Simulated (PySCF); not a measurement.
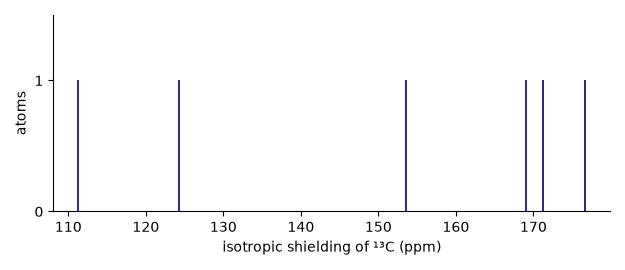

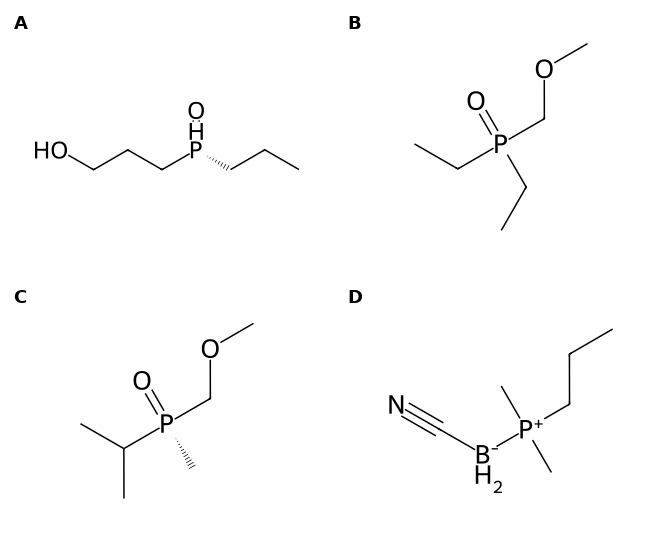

The sticks are computed shieldings of one of the molecules, for one fixed geometry (GFN2-xTB) with near-equal lines merged to their mean. Low shielding means a high chemical shift. Method: GIAO PBE0/pcSseg-1 NMR shielding, non-relativistic, gas phase (PySCF 2.14.0).

Which molecule gives this pattern?

C, `COC[P@](C)(=O)C(C)C`. Its 6 C atoms give lines at 111.3, 124.3, 153.6, 169.0, 171.2, 176.7 ppm.

The geometry is semi-empirical. Around B, P such bond lengths and angles can be off by a tenth of an ångström or more and by several degrees, and values that hang on the shape move with them.

Timing: 4 timed runs behind this (PBE0/pcSseg-1 NMR shielding; inputs of 24 atoms) took 2.3 to 3 min of wall time each, on one thread (processor not recorded).
